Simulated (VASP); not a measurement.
**MoN2: geometry relaxation (part 1 of 5)**

- system: MoN2 (3 atoms in the cell)
- method: Kohn-Sham DFT of a periodic cell, PBE, VASP PAW PBE potentials, recommended, no spin polarisation (VASP 6.6.1)

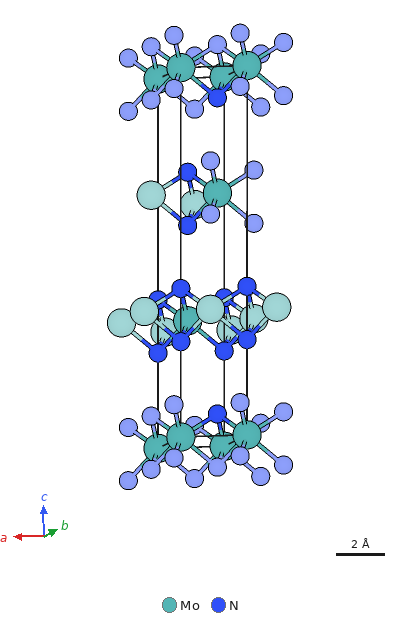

*The starting structure (ball-and-stick view of the cell 3 times as large as that of the calculation, set on its symmetry axes, seen at an oblique angle; neighbours outside the cell are drawn fainter). An atom can appear more than once, as a periodic image.*

### INCAR
```
SYSTEM = MoN2
PREC = Accurate ; ENCUT = 600
EDIFF = 1E-6 ; ISMEAR = 0
SIGMA = 0.03 ; LREAL = .FALSE.
LASPH = .TRUE. ; NELM = 80
ALGO = Normal ; ISIF = 3
LWAVE = .FALSE. ; LCHARG = .FALSE.
GGA = PE ; IBRION = 2
NSW = 90 ; EDIFFG = -0.01
```

### KPOINTS
```
regular mesh
0
G
  11 11 11
  0 0 0
```

### POSCAR
```
MoN2
1.0
    1.4270000000      0.8238788300      5.3126666700
   -1.4270000000      0.8238788300      5.3126666700
    0.0000000000     -1.6477576700      5.3126666700
Mo N
1 2
Direct
    1.0000000000      0.0000000000      0.0000000000
    0.2580000000      0.2580000000      0.2580000000
    0.4020000000      0.4020000000      0.4020000000
```

Machine: 1 thread of Intel Xeon (Granite Rapids), 176 GiB of memory available, shared host.

Launch command:
```bash
cat potpaw_PBE.64/Mo_sv/POTCAR potpaw_PBE.64/N/POTCAR > POTCAR
mpirun -np 1 vasp_std > vasp.out
```

### OSZICAR
```
N       E                     dE             d eps       ncg     rms          rms(c)
DAV:   1     0.202520346619E+03    0.20252E+03   -0.14926E+04  4672   0.165E+03
DAV:   2    -0.256163027608E+02   -0.22814E+03   -0.22603E+03  6152   0.427E+02
DAV:   3    -0.323669852187E+02   -0.67507E+01   -0.67072E+01  5440   0.793E+01
DAV:   4    -0.324434412386E+02   -0.76456E-01   -0.76406E-01  6368   0.803E+00
DAV:   5    -0.324440991706E+02   -0.65793E-03   -0.65790E-03  5384   0.689E-01    0.458E+01
DAV:   6    -0.313796296665E+02    0.10645E+01   -0.14565E+02  4944   0.621E+01    0.172E+01
DAV:   7    -0.265400169141E+02    0.48396E+01   -0.59027E+01  5184   0.448E+01    0.135E+01
DAV:   8    -0.263346797805E+02    0.20534E+00   -0.10122E+01  6504   0.176E+01    0.673E+00
DAV:   9    -0.259706226601E+02    0.36406E+00   -0.42100E+00  6136   0.895E+00    0.211E+00
DAV:  10    -0.259392798603E+02    0.31343E-01   -0.28898E-01  5760   0.322E+00    0.542E-01
DAV:  11    -0.259392043046E+02    0.75556E-04   -0.17140E-02  5048   0.971E-01    0.336E-01
DAV:  12    -0.259388481309E+02    0.35617E-03   -0.87330E-03  5832   0.437E-01    0.174E-01
DAV:  13    -0.259386092135E+02    0.23892E-03   -0.20838E-03  5848   0.216E-01    0.394E-02
DAV:  14    -0.259386325839E+02   -0.23370E-04   -0.16659E-04  5120   0.721E-02    0.275E-02
DAV:  15    -0.259386325607E+02    0.23207E-07   -0.33348E-05  6000   0.331E-02    0.498E-03
DAV:  16    -0.259386333442E+02   -0.78347E-06   -0.21832E-06  3168   0.940E-03
   1 F= -.25938633E+02 E0= -.25937473E+02  d E =-.259386E+02
       N       E                     dE             d eps       ncg     rms          rms(c)
DAV:   1    -0.340051667221E+02   -0.80665E+01   -0.25784E+02  4672   0.178E+02    0.217E+01
DAV:   2    -0.344593509868E+02   -0.45418E+00   -0.14589E+02  5472   0.743E+01    0.210E+01
DAV:   3    -0.259376383695E+02    0.85217E+01   -0.29528E+01  5584   0.279E+01    0.130E+01
DAV:   4    -0.258827885452E+02    0.54850E-01   -0.33993E+00  6216   0.111E+01    0.735E+00
DAV:   5    -0.260142187261E+02   -0.13143E+00   -0.69802E+00  7384   0.105E+01    0.590E+00
DAV:   6    -0.257414636830E+02    0.27276E+00   -0.11508E+00  6432   0.595E+00    0.205E+00
DAV:   7    -0.257213291805E+02    0.20135E-01   -0.29508E-01  6192   0.267E+00    0.608E-01
DAV:   8    -0.257220077696E+02   -0.67859E-03   -0.12937E-02  4912   0.748E-01    0.371E-01
DAV:   9    -0.257223929990E+02   -0.38523E-03   -0.31522E-03  5832   0.290E-01    0.186E-01
DAV:  10    -0.257222823269E+02    0.11067E-03   -0.52869E-04  5896   0.148E-01    0.814E-02
DAV:  11    -0.257222556714E+02    0.26655E-04   -0.16492E-04  6712   0.605E-02    0.300E-02
DAV:  12    -0.257222555332E+02    0.13819E-06   -0.14345E-05  6072   0.224E-02    0.118E-02
DAV:  13    -0.257222547433E+02    0.78986E-06   -0.83185E-06  4496   0.151E-02
   2 F= -.25722255E+02 E0= -.25720795E+02  d E =0.216379E+00
       N       E                     dE             d eps       ncg     rms          rms(c)
DAV:   1    -0.286799475919E+02   -0.29577E+01   -0.84123E+01  4672   0.999E+01    0.242E+01
DAV:   2    -0.269931242557E+02    0.16868E+01   -0.13770E+01  4784   0.301E+01    0.615E+00
DAV:   3    -0.265479025774E+02    0.44522E+00   -0.92235E+00  5184   0.141E+01    0.547E+00
DAV:   4    -0.261909268654E+02    0.35698E+00   -0.36991E+00  5216   0.114E+01    0.260E+00
DAV:   5    -0.261676237491E+02    0.23303E-01   -0.59250E-01  6576   0.378E+00    0.213E+00
DAV:   6    -0.261441610145E+02    0.23463E-01   -0.28437E-01  6216   0.247E+00    0.985E-01
DAV:   7    -0.261419173716E+02    0.22436E-02   -0.28054E-02  5240   0.107E+00    0.406E-01
DAV:   8    -0.261414065018E+02    0.51087E-03   -0.52172E-03  6472   0.340E-01    0.161E-01
DAV:   9    -0.261413653231E+02    0.41179E-04   -0.55910E-04  4880   0.141E-01    0.368E-02
DAV:  10    -0.261413531878E+02    0.12135E-04   -0.12280E-04  6424   0.557E-02    0.264E-02
DAV:  11    -0.261413518058E+02    0.13820E-05   -0.23752E-05  5008   0.258E-02    0.553E-03
DAV:  12    -0.261413517047E+02    0.10111E-06   -0.10409E-06  2464   0.777E-03
   3 F= -.26141352E+02 E0= -.26139731E+02  d E =-.202718E+00
       N       E                     dE             d eps       ncg     rms          rms(c)
DAV:   1    -0.267031065159E+02   -0.56175E+00   -0.26709E+01  4672   0.527E+01    0.474E+00
DAV:   2    -0.266889235247E+02    0.14183E-01   -0.77721E+00  4840   0.136E+01    0.523E+00
DAV:   3    -0.262602240601E+02    0.42870E+00   -0.23341E+00  4880   0.913E+00    0.158E+00
DAV:   4    -0.262595429150E+02    0.68115E-03   -0.66554E-01  6968   0.448E+00    0.195E+00
DAV:   5    -0.262224986738E+02    0.37044E-01   -0.27663E-01  6088   0.262E+00    0.956E-01
DAV:   6    -0.262207969750E+02    0.17017E-02   -0.62297E-02  4776   0.131E+00    0.314E-01
DAV:   7    -0.262198574640E+02    0.93951E-03   -0.49053E-03  5208   0.434E-01    0.978E-02
DAV:   8    -0.262197832569E+02    0.74207E-04   -0.78786E-04  6360   0.171E-01    0.309E-02
DAV:   9    -0.262197936803E+02   -0.10423E-04   -0.67992E-05  5792   0.536E-02    0.101E-02
DAV:  10    -0.262197950663E+02   -0.13860E-05   -0.61170E-06  5744   0.157E-02    0.311E-03
DAV:  11    -0.262197959867E+02   -0.92039E-06   -0.68668E-07  2904   0.674E-03
   4 F= -.26219796E+02 E0= -.26218846E+02  d E =-.784443E-01
       N       E                     dE             d eps       ncg     rms          rms(c)
DAV:   1    -0.262243320156E+02   -0.45369E-02   -0.20860E-01  4672   0.464E+00    0.395E-01
DAV:   2    -0.262229463747E+02    0.13856E-02   -0.37806E-02  4744   0.111E+00    0.438E-01
DAV:   3    -0.262208770612E+02    0.20693E-02   -0.20684E-02  5336   0.729E-01    0.187E-01
DAV:   4    -0.262205721778E+02    0.30488E-03   -0.52633E-03  6488   0.382E-01    0.149E-01
DAV:   5    -0.262203114335E+02    0.26074E-03   -0.18146E-03  6304   0.217E-01    0.459E-02
DAV:   6    -0.262203139776E+02   -0.25441E-05   -0.61036E-05  4696   0.644E-02    0.116E-02
DAV:   7    -0.262203139264E+02    0.51126E-07   -0.66825E-06  5240   0.165E-02
   5 F= -.26220314E+02 E0= -.26219347E+02  d E =-.789622E-01
       N       E                     dE             d eps       ncg     rms          rms(c)
DAV:   1    -0.262204960188E+02   -0.18204E-03   -0.91593E-03  4672   0.973E-01    0.844E-02
DAV:   2    -0.262204458397E+02    0.50179E-04   -0.18123E-03  4696   0.237E-01    0.934E-02
DAV:   3    -0.262203433615E+02    0.10248E-03   -0.91527E-04  5304   0.156E-01    0.380E-02
DAV:   4    -0.262203349064E+02    0.84551E-05   -0.26342E-04  6512   0.834E-02    0.353E-02
DAV:   5    -0.262203202598E+02    0.14647E-04   -0.96401E-05  6248   0.509E-02    0.114E-02
DAV:   6    -0.262203204439E+02   -0.18411E-06   -0.38847E-06  4664   0.150E-02
   6 F= -.26220320E+02 E0= -.26219356E+02  d E =-.789687E-01
       N       E                     dE             d eps       ncg     rms          rms(c)
DAV:   1    -0.262624915019E+02   -0.42171E-01   -0.12155E+00  4672   0.121E+01    0.242E+00
DAV:   2    -0.262731806202E+02   -0.10689E-01   -0.79747E-01  4712   0.543E+00    0.183E+00
DAV:   3    -0.262269591637E+02    0.46221E-01   -0.37475E-01  5592   0.296E+00    0.561E-01
DAV:   4    -0.262248694816E+02    0.20897E-02   -0.67796E-02  6400   0.137E+00    0.405E-01
DAV:   5    -0.262226638636E+02    0.22056E-02   -0.18089E-02  6280   0.912E-01    0.114E-01
DAV:   6    -0.262227924180E+02   -0.12855E-03   -0.86228E-04  4672   0.218E-01    0.108E-01
DAV:   7    -0.262227920323E+02    0.38562E-06   -0.11101E-04  5952   0.623E-02    0.381E-02
DAV:   8    -0.262227827641E+02    0.92683E-05   -0.77439E-05  5064   0.509E-02    0.123E-02
DAV:   9    -0.262227821764E+02    0.58769E-06   -0.25552E-06  3480   0.116E-02
   7 F= -.26222782E+02 E0= -.26221942E+02  d E =-.246173E-02
       N       E                     dE             d eps       ncg     rms          rms(c)
DAV:   1    -0.262227821449E+02    0.61914E-06   -0.40510E-06  4672   0.204E-02    0.495E-03
DAV:   2    -0.262227821527E+02   -0.77930E-08   -0.10417E-06  2360   0.750E-03
   8 F= -.26222782E+02 E0= -.26221938E+02  d E =-.246171E-02
       N       E                     dE             d eps       ncg     rms          rms(c)
DAV:   1    -0.262275625370E+02   -0.47804E-02   -0.23147E-01  4672   0.482E+00    0.436E-01
DAV:   2    -0.262296513392E+02   -0.20888E-02   -0.81367E-02  5128   0.164E+00    0.640E-01
DAV:   3    -0.262248788324E+02    0.47725E-02   -0.36149E-02  6184   0.884E-01    0.148E-01
DAV:   4    -0.262246306932E+02    0.24814E-03   -0.35890E-03  5904   0.334E-01    0.669E-02
DAV:   5    -0.262245466075E+02    0.84086E-04   -0.73515E-04  5824   0.219E-01    0.443E-02
DAV:   6    -0.262245532443E+02   -0.66368E-05   -0.50405E-05  5712   0.488E-02    0.347E-02
DAV:   7    -0.262245557473E+02   -0.25030E-05   -0.13915E-05  5808   0.229E-02    0.614E-03
DAV:   8    -0.262245548846E+02    0.86267E-06   -0.43320E-06  4464   0.133E-02
   9 F= -.26224555E+02 E0= -.26223784E+02  d E =-.177273E-02
       N       E                     dE             d eps       ncg     rms          rms(c)
DAV:   1    -0.262570745029E+02   -0.32519E-01   -0.20848E+00  4672   0.144E+01    0.136E+00
DAV:   2    -0.262789063512E+02   -0.21832E-01   -0.81560E-01  5064   0.506E+00    0.198E+00
DAV:   3    -0.262323531259E+02    0.46553E-01   -0.34782E-01  6048   0.273E+00    0.448E-01
DAV:   4    -0.262299415880E+02    0.24115E-02   -0.30723E-02  5984   0.101E+00    0.196E-01
DAV:   5    -0.262292831490E+02    0.65844E-03   -0.59570E-03  5680   0.637E-01    0.124E-01
DAV:   6    -0.262292938675E+02   -0.10719E-04   -0.48974E-04  6112   0.141E-01    0.107E-01
DAV:   7    -0.262293236155E+02   -0.29748E-04   -0.75007E-05  5720   0.644E-02    0.250E-02
DAV:   8    -0.262293133966E+02    0.10219E-04   -0.61031E-05  5040   0.422E-02    0.278E-03
DAV:   9    -0.262293132731E+02    0.12346E-06   -0.12378E-06  2872   0.100E-02
  10 F= -.26229313E+02 E0= -.26228696E+02  d E =-.653112E-02
       N       E                     dE             d eps       ncg     rms          rms(c)
DAV:   1    -0.263457265866E+02   -0.11641E+00   -0.83462E+00  4672   0.288E+01    0.273E+00
DAV:   2    -0.264014587844E+02   -0.55732E-01   -0.30918E+00  4992   0.972E+00    0.353E+00
DAV:   3    -0.262469747402E+02    0.15448E+00   -0.12432E+00  6112   0.506E+00    0.833E-01
DAV:   4    -0.262371382713E+02    0.98365E-02   -0.10188E-01  6128   0.194E+00    0.355E-01
DAV:   5    -0.262349578544E+02    0.21804E-02   -0.18748E-02  5520   0.119E+00    0.246E-01
DAV:   6    -0.262350808519E+02   -0.12300E-03   -0.18628E-03  5968   0.275E-01    0.209E-01
DAV:   7    -0.262351168819E+02   -0.36030E-04   -0.43742E-04  6040   0.135E-01    0.380E-02
DAV:   8    -0.262350943271E+02    0.22555E-04   -0.18447E-04  5136   0.761E-02    0.631E-03
DAV:   9    -0.262350939553E+02    0.37176E-06   -0.54724E-06  5824   0.191E-02
  11 F= -.26235094E+02 E0= -.26234635E+02  d E =-.123118E-01
       N       E                     dE             d eps       ncg     rms          rms(c)
DAV:   1    -0.262589075991E+02   -0.23813E-01   -0.11797E+00  4672   0.104E+01    0.934E-01
DAV:   2    -0.262583609432E+02    0.54666E-03   -0.32193E-01  5288   0.280E+00    0.126E+00
DAV:   3    -0.262424776658E+02    0.15883E-01   -0.15122E-01  6584   0.174E+00    0.384E-01
DAV:   4    -0.262410522423E+02    0.14254E-02   -0.18799E-02  6344   0.875E-01    0.194E-01
DAV:   5    -0.262403994155E+02    0.65283E-03   -0.42215E-03  6344   0.416E-01    0.526E-02
DAV:   6    -0.262404096092E+02   -0.10194E-04   -0.28757E-04  4832   0.126E-01    0.276E-02
DAV:   7    -0.262404078710E+02    0.17382E-05   -0.27730E-05  5592   0.400E-02    0.993E-03
DAV:   8    -0.262404084154E+02   -0.54441E-06   -0.49909E-06  4544   0.134E-02
  12 F= -.26240408E+02 E0= -.26240046E+02  d E =-.531446E-02
       N       E                     dE             d eps       ncg     rms          rms(c)
DAV:   1    -0.262760143365E+02   -0.35606E-01   -0.21439E+00  4672   0.140E+01    0.122E+00
DAV:   2    -0.262702872541E+02    0.57271E-02   -0.51356E-01  5056   0.362E+00    0.155E+00
DAV:   3    -0.262465970820E+02    0.23690E-01   -0.24159E-01  6424   0.220E+00    0.462E-01
DAV:   4    -0.262436441514E+02    0.29529E-02   -0.27703E-02  6096   0.107E+00    0.196E-01
DAV:   5    -0.262430443493E+02    0.59980E-03   -0.44027E-03  6280   0.440E-01    0.616E-02
DAV:   6    -0.262430532751E+02   -0.89259E-05   -0.37245E-04  5232   0.144E-01    0.328E-02
DAV:   7    -0.262430514421E+02    0.18330E-05   -0.41976E-05  5472   0.493E-02    0.110E-02
DAV:   8    -0.262430524052E+02   -0.96304E-06   -0.73149E-06  4864   0.161E-02
  13 F= -.26243052E+02 E0= -.26242852E+02  d E =-.795845E-02
       N       E                     dE             d eps       ncg     rms          rms(c)
DAV:   1    -0.262604050152E+02   -0.17354E-01   -0.49924E-01  4672   0.676E+00    0.829E-01
DAV:   2    -0.262608118972E+02   -0.40688E-03   -0.29698E-01  4920   0.285E+00    0.104E+00
DAV:   3    -0.262470470984E+02    0.13765E-01   -0.12876E-01  5808   0.159E+00    0.208E-01
DAV:   4    -0.262461970008E+02    0.85010E-03   -0.10162E-02  5864   0.657E-01    0.109E-01
DAV:   5    -0.262459642282E+02    0.23277E-03   -0.17882E-03  6216   0.314E-01    0.474E-02
DAV:   6    -0.262459792463E+02   -0.15018E-04   -0.14571E-04  5488   0.933E-02    0.290E-02
DAV:   7    -0.262459782914E+02    0.95496E-06   -0.24524E-05  5688   0.337E-02    0.817E-03
DAV:   8    -0.262459778454E+02    0.44597E-06   -0.55757E-06  4480   0.135E-02
  14 F= -.26245978E+02 E0= -.26245787E+02  d E =-.292544E-02
       N       E                     dE             d eps       ncg     rms          rms(c)
DAV:   1    -0.263816574408E+02   -0.13568E+00   -0.45428E+00  4672   0.204E+01    0.253E+00
DAV:   2    -0.263776914069E+02    0.39660E-02   -0.25343E+00  4816   0.847E+00    0.291E+00
DAV:   3    -0.262610681408E+02    0.11662E+00   -0.99715E-01  5664   0.457E+00    0.625E-01
DAV:   4    -0.262545366547E+02    0.65315E-02   -0.89729E-02  5824   0.198E+00    0.367E-01
DAV:   5    -0.262519267189E+02    0.26099E-02   -0.17394E-02  6024   0.102E+00    0.138E-01
DAV:   6    -0.262520347928E+02   -0.10807E-03   -0.17307E-03  5248   0.284E-01    0.117E-01
DAV:   7    -0.262520217264E+02    0.13066E-04   -0.32464E-04  6432   0.122E-01    0.273E-02
DAV:   8    -0.262520169839E+02    0.47425E-05   -0.76110E-05  5784   0.569E-02    0.123E-02
DAV:   9    -0.262520177184E+02   -0.73452E-06   -0.72860E-06  5320   0.208E-02
  15 F= -.26252018E+02 E0= -.26251574E+02  d E =-.896531E-02
       N       E                     dE             d eps       ncg     rms          rms(c)
DAV:   1    -0.267767859571E+02   -0.52477E+00   -0.18688E+01  4672   0.416E+01    0.514E+00
DAV:   2    -0.266744593860E+02    0.10233E+00   -0.90022E+00  4784   0.163E+01    0.529E+00
DAV:   3    -0.262890961861E+02    0.38536E+00   -0.34222E+00  5616   0.867E+00    0.118E+00
DAV:   4    -0.262610518003E+02    0.28044E-01   -0.31555E-01  5720   0.397E+00    0.585E-01
DAV:   5    -0.262550793964E+02    0.59724E-02   -0.46032E-02  6176   0.165E+00    0.319E-01
DAV:   6    -0.262554737311E+02   -0.39433E-03   -0.62590E-03  5016   0.535E-01    0.246E-01
DAV:   7    -0.262554087916E+02    0.64940E-04   -0.10087E-03  6240   0.214E-01    0.605E-02
DAV:   8    -0.262553795233E+02    0.29268E-04   -0.27280E-04  5448   0.957E-02    0.202E-02
DAV:   9    -0.262553826818E+02   -0.31585E-05   -0.21066E-05  6088   0.352E-02    0.560E-03
DAV:  10    -0.262553830081E+02   -0.32633E-06   -0.15598E-06  2496   0.101E-02
  16 F= -.26255383E+02 E0= -.26255020E+02  d E =-.123306E-01
       N       E                     dE             d eps       ncg     rms          rms(c)
DAV:   1    -0.262933108349E+02   -0.37928E-01   -0.13832E+00  4672   0.112E+01    0.145E+00
DAV:   2    -0.262826180731E+02    0.10693E-01   -0.54600E-01  4768   0.445E+00    0.126E+00
DAV:   3    -0.262609655415E+02    0.21653E-01   -0.19541E-01  5288   0.206E+00    0.283E-01
DAV:   4    -0.262593586874E+02    0.16069E-02   -0.18102E-02  5712   0.982E-01    0.142E-01
DAV:   5    -0.262591206896E+02    0.23800E-03   -0.23279E-03  6008   0.387E-01    0.130E-01
DAV:   6    -0.262592088455E+02   -0.88156E-04   -0.39410E-04  5064   0.148E-01    0.538E-02
DAV:   7    -0.262591692927E+02    0.39553E-04   -0.19027E-04  5056   0.821E-02    0.896E-03
DAV:   8    -0.262591679981E+02    0.12946E-05   -0.12085E-05  6416   0.240E-02    0.323E-03
DAV:   9    -0.262591677610E+02    0.23708E-06   -0.39796E-07  2432   0.515E-03
  17 F= -.26259168E+02 E0= -.26258805E+02  d E =-.378475E-02
       N       E                     dE             d eps       ncg     rms          rms(c)
DAV:   1    -0.265866630317E+02   -0.32750E+00   -0.12613E+01  4672   0.338E+01    0.459E+00
DAV:   2    -0.264976401197E+02    0.89023E-01   -0.51102E+00  4776   0.137E+01    0.397E+00
DAV:   3    -0.262844654607E+02    0.21317E+00   -0.18090E+00  5248   0.642E+00    0.866E-01
DAV:   4    -0.262706475150E+02    0.13818E-01   -0.16876E-01  5664   0.305E+00    0.469E-01
DAV:   5    -0.262677682754E+02    0.28792E-02   -0.26034E-02  6120   0.127E+00    0.401E-01
DAV:   6    -0.262684974574E+02   -0.72918E-03   -0.39943E-03  4808   0.449E-01    0.216E-01
DAV:   7    -0.262681561243E+02    0.34133E-03   -0.15716E-03  5184   0.234E-01    0.378E-02
DAV:   8    -0.262681338376E+02    0.22287E-04   -0.19136E-04  5760   0.893E-02    0.104E-02
DAV:   9    -0.262681332934E+02    0.54413E-06   -0.54099E-06  5528   0.190E-02
  18 F= -.26268133E+02 E0= -.26267753E+02  d E =-.127503E-01
       N       E                     dE             d eps       ncg     rms          rms(c)
DAV:   1    -0.275795046178E+02   -0.13114E+01   -0.52253E+01  4672   0.689E+01    0.981E+00
DAV:   2    -0.270747361903E+02    0.50477E+00   -0.19424E+01  4696   0.271E+01    0.756E+00
DAV:   3    -0.263388390122E+02    0.73590E+00   -0.61113E+00  5056   0.126E+01    0.175E+00
DAV:   4    -0.262793313650E+02    0.59508E-01   -0.67427E-01  5288   0.649E+00    0.106E+00
DAV:   5    -0.262694650780E+02    0.98663E-02   -0.95451E-02  6320   0.236E+00    0.922E-01
```

The PBE cell relaxation behind this (3 atoms in its input) took 76 min on one MPI rank of Intel Xeon 6975P-C (Granite Rapids). The machine was shared with other jobs, which can slow a run.
